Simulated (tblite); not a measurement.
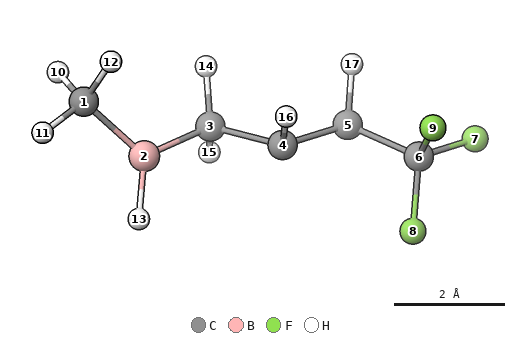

C5H8BF3 (charge −1, multiplicity 2), before the relaxation. Style: ball-and-stick. Shown at a tilt.

These are results of tblite 0.8.0, GFN2-xTB geometry optimisation, gas phase, not measurements.

```xyz
17

C     3.1108    0.3848   -0.2567
B     1.8639   -0.6058   -0.2028
C     0.6017   -0.2703    0.6970
C    -0.6454   -0.1659   -0.2003
C    -1.9056   -0.0002    0.6594
C    -3.1738   -0.1783   -0.1836
F    -4.2733   -0.0607    0.6372
F    -3.1679   -1.4250   -0.7647
F    -3.2312    0.7898   -1.1636
H     3.5187    0.5217    0.7664
H     3.8812   -0.0297   -0.9259
H     2.7619    1.3656   -0.6483
H     1.8922   -1.6150   -0.8027
H     0.7555    0.6953    1.2228
H     0.4577   -1.0675    1.4448
H    -0.5495    0.6710   -0.8991
H    -1.9038    1.0022    1.1468
```

Q: What does the optimiser find from here?

A: The largest move after the best rigid fit is that of F8, 2.45 Å. Largest moves by element: F 2.45 Å, H 2.26 Å, C 0.95 Å, B 0.70 Å. Some distances before and after: B2–C4 2.548 → 1.762 Å, C6–F9 1.379 → 1.724 Å, C5–C6 1.533 → 1.386 Å, C4–C5 1.534 → 1.416 Å. Bond angles that change, for instance: B2–C3–C4 109.2° → 70.0°, C3–C4–C5 110.2° → 123.2°, C4–C5–C6 111.0° → 123.7°. Among other motions, torsion angles change about C1–B2 by about 70°. After 225 geometry steps the energy has fallen by 2.841 eV.

History of the run:

```tsv
step	E − E(0), eV
0	0.0000
1	-0.3870
2	-0.6752
3	-0.7818
4	-0.9773
5	-1.1239
6	-1.3410
7	-1.4642
8	-1.6016
9	-1.6849
10	-1.7246
21	-1.8841
33	-2.0065
44	-2.0286
55	-2.0439
67	-2.0596
78	-2.0913
89	-2.1470
101	-2.2109
112	-2.2550
123	-2.5358
134	-2.7463
146	-2.7716
157	-2.7985
168	-2.8053
180	-2.8074
191	-2.8111
202	-2.8291
214	-2.8376
225	-2.8406
```

The structure at the end:

```xyz
17

C     2.3599    0.1369   -0.7749
B     1.2871   -0.5720    0.1983
C     0.7641    0.1670    1.4889
C    -0.2167    0.3287    0.3729
C    -1.4192   -0.4138    0.2841
C    -2.4600   -0.0927   -0.5728
F    -3.3449   -1.0532   -0.9028
F    -2.2275    0.6475   -1.6646
F    -3.6209    0.9663    0.1359
H     2.4306    1.2124   -0.6147
H     3.3612   -0.2745   -0.6261
H     2.1183   -0.0151   -1.8281
H     1.1562   -1.7466    0.1041
H     1.2139    1.0997    1.8158
H     0.3858   -0.4047    2.3306
H    -0.1925    1.2534   -0.1881
H    -1.6024   -1.2272    0.9683
```

After the run, drawn alike:

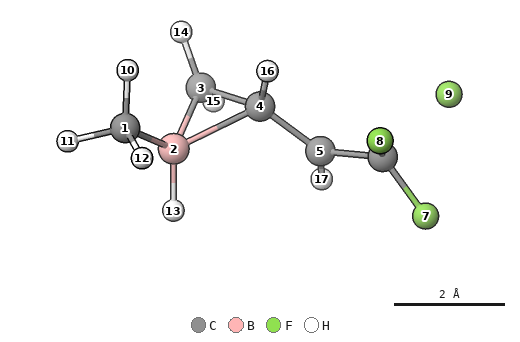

The GFN2-xTB geometry optimisation behind this (17 atoms in its input) took 1.4 s of wall time on one thread of Arm Neoverse V2, with a peak memory of 0.18 GiB. The host was shared, so the time is rough.
